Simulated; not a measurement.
**CH6NOSi: rigid scan of one bond length from a Python script**

How does the energy of CH6NOSi change as one bond is stretched? Aim: a rigid scan of one bond length, for CH6NOSi, run from a script. SMILES: [O]CN[SiH3].

Program: an electronic-structure code, driven from Python. Level of theory: r2SCAN0/cc-pVDZ. These are calculated values, not measurements.

## 1. The structure

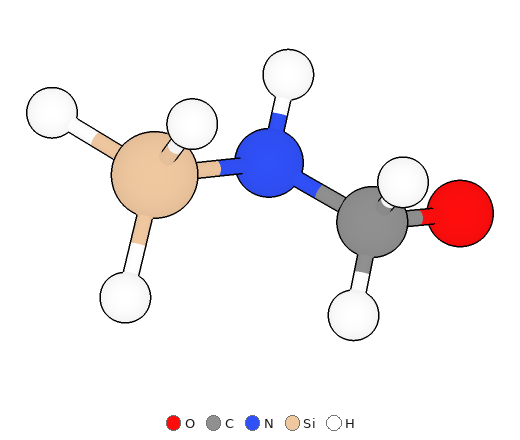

The structure that the script starts from, seen from a chosen angle (oxygen red, carbon grey, nitrogen blue, silicon light orange, hydrogen white).

The script holds or builds the structure itself.

## 2. Script

The input, scan_ch6nosi.py:

```python
"""Potential curve of CH6NOSi along one bond."""

import warnings

import dft as az
import matplotlib.pyplot as plt
import numpy as np

warnings.simplefilter("ignore", az.DeckWarning)

geometry_ang = [
    ("O", (-2.5321, -0.4287, -0.169)),
    ("C", (-1.2975, 0.1953, 0.0106)),
    ("N", (-0.2275, -0.7424, -0.3246)),
    ("Si", (1.3679, 0.0603, -0.1161)),
    ("H", (-1.2541, 1.0835, -0.6568)),
    ("H", (-1.2158, 0.5264, 1.0701)),
    ("H", (-0.2595, -1.5272, 0.3661)),
    ("H", (1.4666, 1.208, -1.0305)),
    ("H", (1.5122, 0.5232, 1.2725)),
    ("H", (2.4398, -0.8984, -0.4223)),
]
geometry = az.Crystal.molecule()
for symbol, xyz in geometry_ang:
    geometry = geometry.atom(symbol, xyz)

symbols = [site.symbol for site in geometry.cartesian_sites]
start = np.array([site.position_ang for site in geometry.cartesian_sites])
axis = (start[8] - start[3]) / np.linalg.norm(start[8] - start[3])
moving = [8]
lengths, energies = [1.294, 1.353, 1.412, 1.471, 1.53, 1.588, 1.647, 1.736], []
for length in lengths:
    xyz = start.copy()
    xyz[moving] += (length - np.linalg.norm(start[8] - start[3])) * axis
    point = az.Crystal.molecule()
    for symbol, place in zip(symbols, xyz):
        point = point.atom(symbol, place.tolist())
    base = (
        point.calculation()
        .basis(gaussian="cc-pVDZ")
        .functional("r2scan0")
        .spin("collinear", total=1)
        .accuracy("medium")
    )
    report = base.run().report
    energies.append(report["free_energy_ev"])
    print(f"r = {length:6.3f} A  E = {energies[-1]:.5f} eV  <S^2> = {abs(report['mean_field']['state']['spin_squared']):.3f}")

# quartic fit about the minimum
fit = np.polynomial.Polynomial.fit(lengths, np.array(energies) - min(energies), 4).convert()
roots = [r.real for r in fit.deriv().roots() if abs(r.imag) < 1e-9 and fit.deriv(2)(r.real) > 0]
r_e = min(roots, key=lambda r: abs(r - lengths[int(np.argmin(energies))]))
print(f"minimum of the fit at {r_e:.4f} A, force constant {fit.deriv(2)(r_e):.2f} eV/A^2")
plt.figure(figsize=(4.5, 3))
plt.plot(lengths, np.array(energies) - min(energies), "o-")
plt.xlabel("bond length (A)")
plt.ylabel("E - E(min) (eV)")
plt.tight_layout()
plt.savefig("scan.png", dpi=100)
```

## 3. What the engine is handed

The package turns the script's settings into the engine's input (first run):

```yaml
crystal:
  periodic: [false, false, false]
  atoms:
    - { symbol: O, position_ang: [-2.5321, -0.4287, -0.169] }
    - { symbol: C, position_ang: [-1.2975, 0.1953, 0.0106] }
    - { symbol: "N", position_ang: [-0.2275, -0.7424, -0.3246] }
    - { symbol: Si, position_ang: [1.3679, 0.0603, -0.1161] }
    - { symbol: H, position_ang: [-1.2541, 1.0835, -0.6568] }
    - { symbol: H, position_ang: [-1.2158, 0.5264, 1.0701] }
    - { symbol: H, position_ang: [-0.2595, -1.5272, 0.3661] }
    - { symbol: H, position_ang: [1.4666, 1.208, -1.0305] }
    - { symbol: H, position_ang: [1.4948525249476683, 0.4675510311730816, 1.1055651153314778] }
    - { symbol: H, position_ang: [2.4398, -0.8984, -0.4223] }
accuracy: medium
basis:
  gaussian:
    orbitals: cc-pVDZ
hamiltonian:
  xc: r2scan0
magnetization:
  spin_polarized: true
  initial_magnetization: 1.0
```

## 4. Running it

The run is started by

```
$ python scan_ch6nosi.py
```

The program printed:

```text
r =  1.294 A  E = -12543.04838 eV  <S^2> = 0.755
r =  1.353 A  E = -12543.31520 eV  <S^2> = 0.755
r =  1.412 A  E = -12543.47163 eV  <S^2> = 0.755
r =  1.471 A  E = -12543.54100 eV  <S^2> = 0.755
r =  1.530 A  E = -12543.54202 eV  <S^2> = 0.755
r =  1.588 A  E = -12543.49108 eV  <S^2> = 0.755
r =  1.647 A  E = -12543.39851 eV  <S^2> = 0.755
r =  1.736 A  E = -12543.20242 eV  <S^2> = 0.755
minimum of the fit at 1.5006 A, force constant 17.27 eV/A^2
```

It took 2.2 min on 1 thread of Arm Neoverse V2, shared host; peak memory 0.38 GiB.

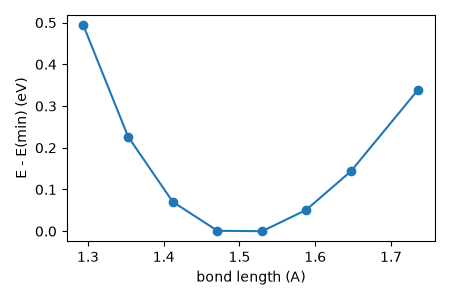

The script's own figure, scan.png.

## 5. What changed from run to run

The engine's inputs for some of the other runs:

Run 4, against run 1:

```diff
@@ -12 +12 @@
-    - { symbol: H, position_ang: [1.4948525249476683, 0.4675510311730816, 1.1055651153314778] }
+    - { symbol: H, position_ang: [1.5122177466754405, 0.5232569295638354, 1.2726707763930478] }
```

Run 5, against run 1:

```diff
@@ -12 +12 @@
-    - { symbol: H, position_ang: [1.4948525249476683, 0.4675510311730816, 1.1055651153314778] }
+    - { symbol: H, position_ang: [1.5180061539180314, 0.5418255623607533, 1.328372663413571] }
```

Run 8, against run 1:

```diff
@@ -12 +12 @@
-    - { symbol: H, position_ang: [1.4948525249476683, 0.4675510311730816, 1.1055651153314778] }
+    - { symbol: H, position_ang: [1.538216524968433, 0.606658415855077, 1.5228572180953983] }
```

## 6. What each run gave

One row for each of the 8 runs:

```csv
run,distance (Å),energy from run 5 (eV),<S²>,SCF cycles,CPU time (s)
1,1.29,0.4936,0.75,45,18
2,1.35,0.2268,0.75,44,17
3,1.41,0.0704,0.75,42,16
4,1.47,0.0010,0.75,42,16
5,1.53,0.0000,0.75,42,16
6,1.59,0.0509,0.75,43,16
7,1.65,0.1435,0.75,44,16
8,1.74,0.3396,0.75,44,16
```

## 7. What came out

```
                        quantity     value
bond length at the fit's minimum  1.5006 Å
                   runs compared         8
                 range of energy  0.494 eV
      lowest point, distance (Å)      1.53
```

In words: The lowest point, at 1.53, lies inside the range. The ends stand 0.494 and 0.34 eV above it. The distance scanned is the script's pair 3, 8. What to keep in mind:
- The rest of the molecule is held rigid at a force-field or estimated start geometry, and the basis set is modest; single-reference methods fail as a bond breaks.
- The species is open-shell (spin multiplicity 2).
